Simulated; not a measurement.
**Hf2COF MXene monolayer in a perpendicular field**

Wanted: the out-of-plane response of the Hf2COF MXene monolayer. A positive field points along +c.

Calculated with an electronic-structure code; plane-wave DFT, PBE-D3(BJ), built-in PAW (set soft_1); PAW set soft_1.

### Step 1. Starting point

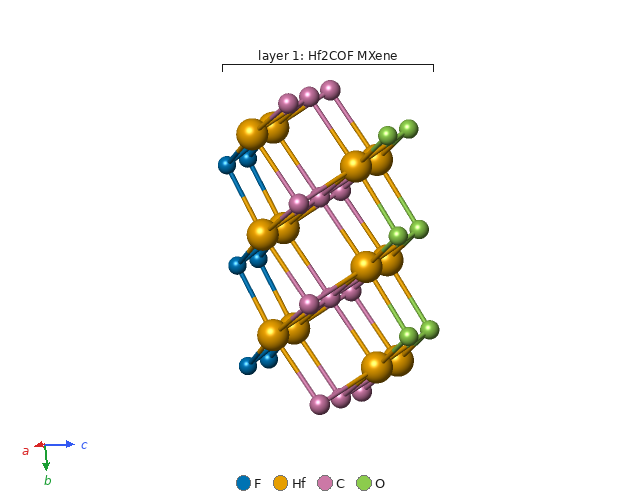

The starting structure, seen from the side, with the c axis across the page (fluorine blue, hafnium orange, carbon pink, oxygen green). 2×3×1 cells are drawn. Some periodic images of atoms are drawn too.

The cell holds 5 atoms: 1 F, 2 Hf, 1 C and 1 O. Its edges and angles: a = 3.289 Å, b = 3.289 Å, c = 40.572 Å, α = 90.0°, β = 90.0°, γ = 120.0°. Vacuum lies along c.

### Step 2. Relaxation

The starting cell is a guess, so the in-plane lattice and the atoms are relaxed first, with the slab cut off from its images along the normal.

input.yaml

```yaml
crystal:
  lattice:
    - [3.289, 0.0, 0.0]
    - [-1.6445, 2.848357553, 0.0]
    - [0.0, 0.0, 40.5718145983]
  atoms:
    - { symbol: F, position: [0.3333333333, 0.6666666667, 0.4411929853] }
    - { symbol: Hf, position: [0.6666666667, 0.3333333333, 0.4657812231], spin: 1.0 }
    - { symbol: C, position: [0.0, 0.0, 0.4977677583] }
    - { symbol: Hf, position: [0.3333333333, 0.6666666667, 0.5297542934], spin: 1.0 }
    - { symbol: O, position: [0.6666666667, 0.3333333333, 0.5588070147] }
  periodic: [true, true, false]
magnetization:
  spin_polarized: true
kpoints:
  mp_grid: { grid: [12, 12, 1] }
hamiltonian:
  xc: pbe
  dispersion: d3bj
  pseudopotentials: { kind: paw, paw: { folder: soft_1 } }
scf:
  occupations: { method: fermi_dirac, width: 0.05 }
  convergence: { dr2_threshold: 1.0e-09 }
relax:
  f_tol: 0.004
  max_steps: 90
  cell: {}
output:
  write_potential: true
  write_density: true
  volumetric_format: npy
```

Command:

```
dft run input.yaml --threads 2 --pin off --max-ram 3072MiB --backend cpu --events-out ev --progress --plain --runs-dir out
```

Numbers of over 12 decimals in the logs are rounded to 6 here.

The log of the run:

```text
Warning: relax.cell: scf.convergence.dr2_threshold = 1e-9 eV is looser than the 2.29140738368e-10 eV advised for a relaxation that steers and ends on the stress (1e-10 eV for each atom of the cell: 5, times the square of relax.cell.stress_2d_tol = 0.05 N/m over 14.8 Å (the atoms' height at the walk's start and 5 Å past either face), 3.385e-2 GPa, over a crystal's default 0.05). What an SCF threshold leaves in a stress goes as its square root, and in the free energy as the threshold itself, and one threshold admits the most on a small cell: [figures from the program's tests cut] Set scf.convergence.dr2_threshold to 2.29140738368e-10 eV or tighter. [rest of the remark cut]
Engine: dft, aarch64-unknown-linux-gnu
Pseudopotentials: kind: paw
Pseudopotential: F, paw, valence charge 7, recommended cutoff 420 eV (normal), soft_1/F.paw
Pseudopotential: Hf, paw, valence charge 26, recommended cutoff 420 eV (normal), soft_1/Hf.paw
Pseudopotential: C, paw, valence charge 4, recommended cutoff 420 eV (normal), soft_1/C.paw
Pseudopotential: O, paw, valence charge 6, recommended cutoff 420 eV (normal), soft_1/O.paw
Functional definition: PBE
  parameter kappa = 0.804
  parameter beta = 0.066725
  exchange = pbe_x(kappa = kappa, mu = beta*pi^2/3)
  correlation = pbe_c(beta = beta)
Crystal: 5 atoms, lattice volume = 380.087 Å³
Basis set: ecut = 420 eV, 7587 PW (Γ), exchange–correlation on 48×48×576 points (8 copies of the dense FFT grid, shifted against one another)
Bands: 43, of which v1, the nominal top of the filled ones, is band 35 counted from 1 (34 counted from 0)
Symmetry: 6 space group operations
Space group: P3m1 (ITA 156), of the structure as read, at distance tolerance 7.2e-5 Å
Magnetic group: BNS 156.49 (UNI 1279), of the structure as read, at distance tolerance 7.2e-5 Å
k-points: 19 of 144 (time reversal used)
Non-local potential: F, projectors of the file, l = 0: 2, l = 1: 2, l = 2: 1
Non-local potential: Hf, projectors of the file, l = 0: 3, l = 1: 2, l = 2: 2, l = 3: 3
Non-local potential: C, projectors of the file, l = 0: 2, l = 1: 2, l = 2: 1
Non-local potential: O, projectors of the file, l = 0: 2, l = 1: 2, l = 2: 1
PAW form: soft (Blöchl's): semilocal exchange-correlation on the pseudo side does not see the compensation charge
PAW one-centre angular grid: F, 110 points (default); XC on 64 Gauss nodes
PAW one-centre angular grid: Hf, 590 points (default); XC on 64 Gauss nodes
PAW one-centre angular grid: C, 110 points (default); XC on 64 Gauss nodes
PAW one-centre angular grid: O, 110 points (default); XC on 64 Gauss nodes
Initial density: superposition of atomic densities (neutral atoms: chi_scale 0, normalization atom)
Starting moments: Σ|m| = 2 μB on 2 of 5 sites
Initial wavefunctions: pseudopotential atomic-orbital guess
Functional: x = pbe(κ = 0.804, μ = 0.219515), c = pbe(β = 0.066725)
SCF iter   1: F=—  HF=-33082.597404 eV  |F-HF|=—  |Δ(HF+E_count)|=         —  Δρ=3.18e-2 (↑3.18e-2 ↓3.08e-2)  dr2=2.96e1  dr2_m=1.55e-1  M=0.449 μB ∫|m|=0.592 μB  β_m=0.30  ethr=3.10e-3  ⟨swp⟩=14.4  Hψ=10408  notcnv=0
Mixer restart at iter 1: flushing history
preconditioner: auto → Resta (q_TF=auto, 2.053 Å⁻¹)  ε∞=1.7  [insulator: Δε(μ)=0.283 eV  Ē_g=17.768 eV  σ=0.050 eV  W_gap=0.89  n_scr=26 (ndim 8)  ℏωp=15.4 eV  f_vac=0.807  D(μ)=0.29/eV (n_scr^D=4)  ε∞_Penn≈1.7  vacuum switching on, ρ_ref=2.3e-2 e/Å³]
spin=Collinear: Resta preconditioning applied to the charge; magnetization (m = ρ↑ − ρ↓) channel mixes plain (no charge-response kernel on spin).
SCF iter   2: F=—  HF=-33077.500409 eV  |F-HF|=—  |Δ(HF+E_count)|=    5.10e0  Δρ=1.61e-2 (↑1.61e-2 ↓1.60e-2)  dr2=2.11e1  dr2_m=7.98e-2  M=0.555 μB ∫|m|=0.629 μB  β_m=0.26  ethr=3.10e-3  ⟨swp⟩=8.1  Hψ=5085  notcnv=0  defer=98
preconditioner: auto → LDOS  [metal: Δε(μ)=0.018 eV  Ē_g=17.753 eV  σ=0.050 eV  W_gap=0.09  n_scr=26 (ndim 8)  ℏωp=15.4 eV  f_vac=0.811  D(μ)=2.81/eV (n_scr^D=14)]
spin=Collinear: LDOS preconditioning applied to the charge; magnetization (m = ρ↑ − ρ↓) channel mixes plain (no charge-response kernel on spin).
SCF iter   3: F=—  HF=-33077.093163 eV  |F-HF|=—  |Δ(HF+E_count)|=   4.07e-1  Δρ=1.13e-2 (↑1.13e-2 ↓1.02e-2)  dr2=2.49e0  dr2_m=6.07e-2  M=0.395 μB ∫|m|=0.505 μB  β_m=0.52  ethr=3.10e-3  ⟨swp⟩=5.6  Hψ=3497  notcnv=0  defer=69
SCF iter   4: F=—  HF=-33076.941030 eV  |F-HF|=—  |Δ(HF+E_count)|=   1.52e-1  Δρ=5.81e-3 (↑5.81e-3 ↓5.58e-3)  dr2=6.50e0  dr2_m=1.20e-2  M=0.232 μB ∫|m|=0.327 μB  β_m=0.46  ethr=3.10e-3  ⟨swp⟩=7.8  Hψ=4197  notcnv=0  defer=140  recentre
SCF iter   5: F=—  HF=-33076.700688 eV  |F-HF|=—  |Δ(HF+E_count)|=   2.40e-1  Δρ=3.10e-3 (↑2.71e-3 ↓3.10e-3)  dr2=7.85e-1  dr2_m=4.77e-3  M=0.206 μB ∫|m|=0.278 μB  β_m=0.61  ethr=3.10e-3  ⟨swp⟩=5.6  Hψ=2992  notcnv=0  defer=124
SCF iter   6: F=—  HF=-33076.679504 eV  |F-HF|=—  |Δ(HF+E_count)|=   2.12e-2  Δρ=9.71e-4 (↑9.41e-4 ↓9.71e-4)  dr2=1.97e-2  dr2_m=1.23e-3  M=0.124 μB ∫|m|=0.162 μB  β_m=0.67  ethr=1.14e-3  ⟨swp⟩=5.3  Hψ=3032  notcnv=0  defer=103
SCF iter   7: F=—  HF=-33076.690022 eV  |F-HF|=—  |Δ(HF+E_count)|=         —  Δρ=6.39e-4 (↑6.39e-4 ↓5.77e-4)  dr2=9.74e-3  dr2_m=7.41e-4  M=0.059 μB ∫|m|=0.079 μB  β_m=0.67  ethr=2.85e-5  ⟨swp⟩=5.0  Hψ=4456  notcnv=0  defer=99
SCF iter   8: F=—  HF=-33076.690865 eV  |F-HF|=—  |Δ(HF+E_count)|=   8.42e-4  Δρ=3.05e-4 (↑2.95e-4 ↓3.05e-4)  dr2=3.72e-3  dr2_m=2.13e-4  M=0.037 μB ∫|m|=0.050 μB  β_m=0.84  ethr=1.41e-5  ⟨swp⟩=3.6  Hψ=2364  notcnv=0  defer=88
SCF iter   9: F=—  HF=-33076.691181 eV  |F-HF|=—  |Δ(HF+E_count)|=   3.16e-4  Δρ=1.11e-4 (↑1.11e-4 ↓1.01e-4)  dr2=3.21e-4  dr2_m=2.85e-5  M=0.016 μB ∫|m|=0.021 μB  β_m=0.79  ethr=5.39e-6  ⟨swp⟩=3.4  Hψ=3298  notcnv=0  defer=89
SCF iter  10: F=—  HF=-33076.691252 eV  |F-HF|=—  |Δ(HF+E_count)|=   7.09e-5  Δρ=7.04e-5 (↑6.18e-5 ↓7.04e-5)  dr2=4.50e-5  dr2_m=1.06e-5  M=0.010 μB ∫|m|=0.012 μB  β_m=0.75  ethr=4.66e-7  ⟨swp⟩=3.7  Hψ=4189  notcnv=0  defer=87
SCF iter  11: F=—  HF=-33076.691264 eV  |F-HF|=—  |Δ(HF+E_count)|=   1.25e-5  Δρ=2.72e-5 (↑2.72e-5 ↓2.55e-5)  dr2=1.10e-5  dr2_m=1.30e-6  M=0.004 μB ∫|m|=0.004 μB  β_m=0.71  ethr=6.53e-8  ⟨swp⟩=3.4  Hψ=3970  notcnv=0  defer=83
SCF iter  12: F=—  HF=-33076.691268 eV  |F-HF|=—  |Δ(HF+E_count)|=   4.35e-6  Δρ=1.32e-5 (↑1.32e-5 ↓1.19e-5)  dr2=4.03e-6  dr2_m=3.34e-7  M=0.002 μB ∫|m|=0.002 μB  β_m=0.72  ethr=1.60e-8  ⟨swp⟩=3.1  Hψ=3707  notcnv=0  defer=82
[...]
relax step   6: F+E_penalty+E_count = -33077.65468683 eV  Δ(F+E_penalty+E_count) = +1.448e-5 eV  max|allowed force component| = 4.377e-3 eV/Å  Δτ_max = 0.0014 Å  P = +0.000 N/m  Ω = 369.940 Å³  energy of the carried Pulay correction = +3.652e-3 eV  fix = [c, alpha, beta]  reactions: c +0.000 N/m  (6 SCF iters, accepted)
[...]
relax step   7: F+E_penalty+E_count = -33077.65468649 eV  Δ(F+E_penalty+E_count) = +3.354e-7 eV  max|allowed force component| = 2.200e-4 eV/Å  Δτ_max = 0.0002 Å  P = +0.001 N/m  Ω = 369.943 Å³  energy of the carried Pulay correction = +3.651e-3 eV  fix = [c, alpha, beta]  reactions: c +0.000 N/m  (5 SCF iters, accepted)
[...]
relax step   8: F+E_penalty+E_count = -33077.65154405 eV  Δ(F+E_penalty+E_count) = +3.142e-3 eV  max|allowed force component| = 5.907e-4 eV/Å  Δτ_max = 0.0000 Å  P = -0.069 N/m  Ω = 369.943 Å³  fix = [c, alpha, beta]  reactions: c -0.000 N/m  stress off target by 6.93e-2 N/m on what of the cell is left free  SCF on the basis re-selected at this cell (its energy is not comparable with the rows above)  (9 SCF iters)
[...]
relax step   9: F+E_penalty+E_count = -33077.65160408 eV  Δ(F+E_penalty+E_count) = -6.002e-5 eV  max|allowed force component| = 8.554e-4 eV/Å  Δτ_max = 0.0005 Å  P = -0.018 N/m  Ω = 369.807 Å³  energy of the carried Pulay correction = +5.106e-5 eV  fix = [c, alpha, beta]  reactions: c -0.000 N/m  (5 SCF iters, accepted)
iter 1 solved again at ethr=1.74e-7 eV; its pass at ethr=3.10e-3 eV (dr2=1.20e-4 eV) is discarded
SCF iter   1: F=—  HF=-33077.651554 eV  |F-HF|=—  |Δ(HF+E_count)|=         —  Δρ=8.42e-7 (↑8.42e-7 ↓8.42e-7)  dr2=4.18e-9  dr2_m=1.97e-11  M=0.000 μB ∫|m|=0.000 μB  β_m=0.65  ethr=1.74e-7  ⟨swp⟩=6.9  Hψ=18734  notcnv=0
eigensolver tolerance schedule: the retry pair's looser diagonalisation over-reported the residual by 28725.07 of it (diagonalisation noise at an unbounded share of the residual, at the tolerance the schedule requests for it); recorded, not acted on — ethr = c·dr2/N_el stays at c = 1.0e-1
spin=Collinear: LDOS preconditioning applied to the charge; magnetization (m = ρ↑ − ρ↓) channel mixes plain (no charge-response kernel on spin).
SCF iter   2: F=—  HF=-33077.651556 eV  |F-HF|=—  |Δ(HF+E_count)|=   1.46e-6  Δρ=5.72e-7 (↑5.69e-7 ↓5.72e-7)  dr2=3.18e-9  dr2_m=6.35e-12  M=0.000 μB ∫|m|=0.000 μB  β_m=0.33  ethr=6.06e-12  ⟨swp⟩=8.5  Hψ=10026  notcnv=0
SCF iter   3: F=—  HF=-33077.651556 eV  |F-HF|=—  |Δ(HF+E_count)|=   1.80e-9  Δρ=2.86e-7 (↑2.78e-7 ↓2.86e-7)  dr2=7.57e-10  dr2_m=7.02e-12  M=0.000 μB ∫|m|=0.000 μB  β_m=0.64  ethr=4.60e-12  ⟨swp⟩=2.6  Hψ=3089  notcnv=0
SCF iter   4: F=-33077.651556 eV  HF=-33077.651556 eV  |F-HF|=2.14e-9  |Δ(HF+E_count)|=   1.09e-9  Δρ=1.12e-7 (↑1.06e-7 ↓1.12e-7)  dr2=1.12e-10  dr2_m=2.32e-12  M=0.000 μB ∫|m|=0.000 μB  ethr=1.10e-12  ⟨swp⟩=19.4  Hψ=19782  notcnv=0
the starting moments were not kept: the SCF closed with an absolute magnetisation of 4.5e-6 μB, where they sum to 2 μB in size (2 sites). That is at most 0.1 of that sum. Measured as dr2_m measures the in/out step, that magnetisation stands 1.7e-12 eV from none, at or under the dr2_threshold of 1.0e-9 eV: it is no larger than a step whose dr2_m would equal this threshold.
SCF 10 converged in 4 iterations: F = -33077.651556 eV  dr2 = 1.12e-10
relax step  10: F+E_penalty+E_count = -33077.65155585 eV  Δ(F+E_penalty+E_count) = +4.822e-5 eV  max|allowed force component| = 8.396e-4 eV/Å  Δτ_max = 0.0000 Å  P = -0.018 N/m  Ω = 369.807 Å³  fix = [c, alpha, beta]  reactions: c -0.000 N/m  stress off target by 1.83e-2 N/m on what of the cell is left free  SCF on the basis re-selected at this cell (its energy is not comparable with the rows above)  (4 SCF iters)
basis re-selected at this cell: Δ(F+E_penalty+E_count) = +4.822e-5 eV, ΔP = -0.001 N/m vs the last step (what re-selecting the basis moved, of the pressure what is left beyond the Pulay correction that the steps carried, after the strain that the cell walked since its last selection, with what the two solves' SCF thresholds leave and, on support functions, any second-order correction that the steps lacked; it is no m [...]
WARN: The output density's exchange-correlation potential varies sharply where the density is thin. Do not read a vacuum level from v_tot or v_xc, or from such a field of the output density. On a cell that repeats whose density bears no net charge and no dipole along the vacuum's axis use v_es (v_loc + v_h of the components); under efield.dipole_correction with no amplitude use v_es + v_field, which holds any externa [...]
SCF converged after 4 iterations
Magnetization: 0.0000 μB (34.5000 up, 34.5000 down)
Absolute magnetization: 0.0000 μB (∫|ρ↑−ρ↓|, with the PAW one-centre terms)
Spin contamination: 0.0000 ħ² per cell (⟨S²⟩ above its minimum at these occupations)
Per-site moments (μB) at R_I (Å): [(5.849931795197933e-8, 0.949742), (9.191404458220376e-7, 0.918384), (-5.600919085087007e-7, 0.918384), (2.145622988785423e-7, 0.871830), (7.920434991656831e-8, 0.871830)]
Free energy (F): -33077.651556 eV
Harris-Foulkes:  -33077.651556 eV  (|F-HF|=2.14e-9)
Internal energy: -33077.636965 eV  (E = F + TS)
E sigma→0 (E₀):  -33077.644260 eV
Entropy (-TS):   -0.014591 eV (-2.918 meV/atom)
Fermi energy:    -4.221705 eV
--- Per-component energies (eV) ---
  E_band       = -1483.942074
  E_kinetic    = 1268.063682
  E_local      = -404908.093162  (includes V_loc(G=0)·N_el)
  E_nonlocal   = 285.433004
  E_hartree    = 201437.774041
  E_xc         = -729.573390
  E_vxc        = -759.058453  (∫ρ·V_xc dr)
  E_paw        = -15864.317124  (= ΣΔE_a)
  E_vpaw       = -245.834741  (= ΣTr[D̂ρ^β])
  E_aug_tail   = 0.001577  (compensation charges beyond the density's cutoff)
  E_ewald      = 185433.980917
  E_disp       = -0.906511  (pairwise vdW)
  E_smearing   = -0.014591  (= −TS)
  E_closure    = -0.000000  (closes the sum)
  Σ components = -33077.651556   (vs F -33077.651556, Δ=0.00e0)
--- Forces (eV/Å), atoms counted from 1 ---
  atom   1  F      0.00000000     0.00000000     0.00081349
  atom   2  Hf     0.00000000    -0.00000000    -0.00005348
  atom   3  C     -0.00000000     0.00000000     0.00010292
  atom   4  Hf     0.00000000    -0.00000000    -0.00083980
  atom   5  O      0.00000000    -0.00000000    -0.00002396
  max |Σ_I F_I| component: 8.35e-7 eV/Å
--- 2D stress c σ (N/m, compression-positive) ---
       -0.018319      -0.000000      -0.000000
       -0.000000      -0.018319      -0.000000
       -0.000000      -0.000000      -0.000000
  P = ½ c Tr σ = -0.0183 N/m
--- Band table (eV; the first three rows and the last of 38) ---
  k-point 0 ↑: bands = [... 31 lower, -7.6996, -6.5801, -6.5801, -3.2931, -3.2931, -3.2482, -2.5637, -1.1336, ... 4 higher]
  k-point 1 ↑: bands = [... 31 lower, -7.6019, -6.8918, -6.6476, -3.6630, -3.1798, -2.9653, -2.5663, -1.1326, ... 4 higher]
  k-point 2 ↑: bands = [... 31 lower, -7.7610, -7.2600, -6.8010, -4.1186, -2.9915, -2.8143, -2.2100, -1.1286, ... 4 higher]
  k-point 18 ↓: bands = [... 31 lower, -8.2185, -7.9266, -7.7116, -3.2748, -2.4830, -2.0907, -0.8187, -0.7414, ... 4 higher]
  the weakly bound empty levels are not read free of the cell's end (no_gap_told)
--- Relaxed structure (8 steps of the walk, 7 accepted, 2 SCFs on fresh bases) ---
  F+E_penalty+E_count = -33077.65155585 eV   max|allowed force component| = 8.396e-4 eV/Å   (the final SCF, on the basis selected at the relaxed cell)
  cell:  # Å, volume = 369.8070 Å³
    - [3.244218, 0, 0]
    - [-1.622109, 2.809575, 0]
    - [0, 0, 40.5718145983]
  atoms:
    - { symbol: F, position: [0.333333, 0.666667, 0.435752] }
    - { symbol: Hf, position: [0.666667, 0.333333, 0.468753] }
    - { symbol: C, position: [2.9657902594616916e-19, 0, 0.498417] }
    - { symbol: Hf, position: [0.333333, 0.666667, 0.533124] }
    - { symbol: O, position: [0.666667, 0.333333, 0.557257] }
```

Elapsed: 6.7 min, on 2 threads of Arm Neoverse V2, shared host; peak memory 1 GiB.

Relaxation path:

```csv
step,energy less that of the first step (eV),largest force component (eV/Å),volume (Å³)
1,0.0000,4.0256,380.09
2,-0.8540,1.9569,371.50
3,-0.9596,0.2201,368.98
4,-0.9527,0.5216,371.64
5,-0.9634,0.0097,369.86
6,-0.9634,0.0044,369.94
7,-0.9634,0.0002,369.94
8*,-0.9603,0.0006,369.94
9,-0.9603,0.0009,369.81
10*,-0.9603,0.0008,369.81
```

Relaxation steps marked * repeat the geometry before them on a plane-wave basis chosen anew for their cell, so energy and pressure can jump there. Relaxation step 4 was tried and not accepted.

Forces are held to the 6 operations that the run works with; a distortion that breaks them can't arise in this run.

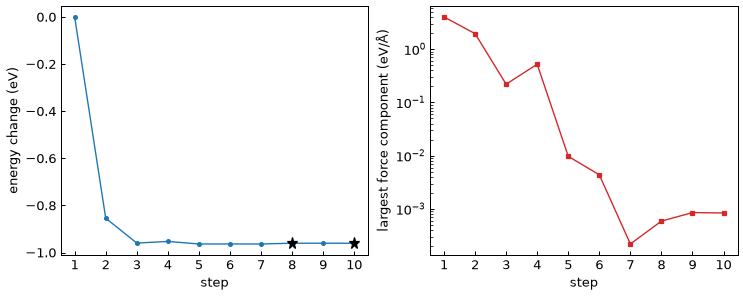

Energy and largest force along the relaxation. Stars mark steps on a basis chosen anew.

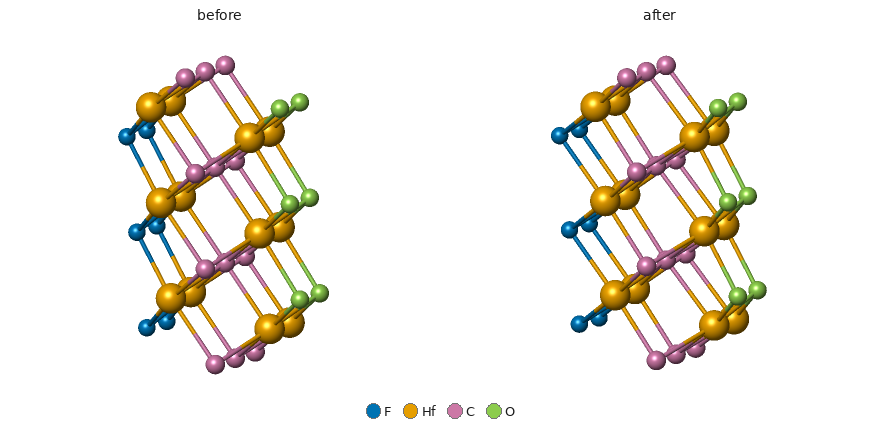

The structure before and after the relaxation, drawn at the same scale.

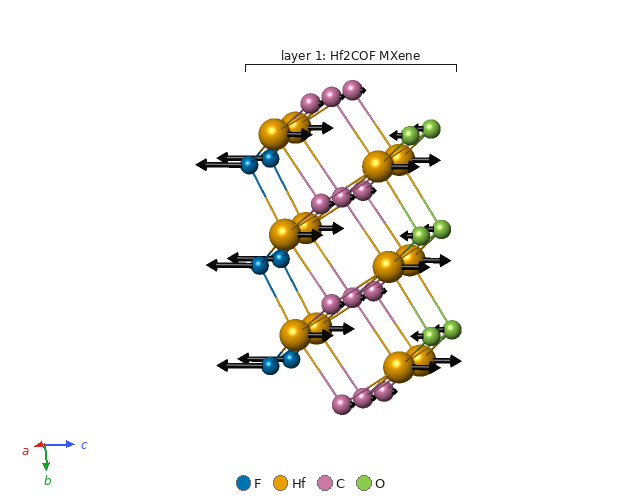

Displacements in the relaxation, exaggerated, measured against the changing cell; the longest in the cell stands for 0.22 Å. 2×3×1 cells are drawn. Some periodic images of atoms are drawn too.

```
cell as run  before  after  change
      a (Å)   3.289  3.244  -1.4 %
      b (Å)   3.289  3.244  -1.4 %
```

The atoms that moved most (Å, along periodic axes as changes of fractional coordinates times the final cell, across vacuum about the mean position):

```
atom     dx     dy      dz  length
  F1  0.000  0.000  -0.221   0.221
 Hf4  0.000  0.000   0.137   0.137
 Hf2  0.000  0.000   0.121   0.121
  O5  0.000  0.000  -0.063   0.063
  C3  0.000  0.000   0.026   0.026
```

The relaxed structure:

```xyz
5
Lattice="3.2442 0.0000 0.0000 -1.6221 2.8096 0.0000 0.0000 0.0000 40.5718" Properties=species:S:1:pos:R:3
F     0.0000    1.8731   17.6792
Hf    1.6221    0.9365   19.0182
C     0.0000    0.0000   20.2217
Hf    0.0000    1.8731   21.6298
O     1.6221    0.9365   22.6089
```

Numbers from this step:

```
energy at zero smearing : -33077.6443 eV
```

The lattice constant a goes from 3.289 to 3.244 Å.

[end of part 1 of 2]

[Logs are printed without paths, hosts, clocks, repeated set-up lines and the standing remarks that a program may print on its own settings, such as how far it seeks lower states.]

[Hosts, paths, dates, database ids (printed as entryN), source tags and the programs' standing remarks are cut or masked in the printed files.]

[Maps of the electrostatic potential energy from the program leave out the sawtooth potential of an applied field or a dipole correction, so their vacuum need not be flat; planar profiles and work functions include it.]
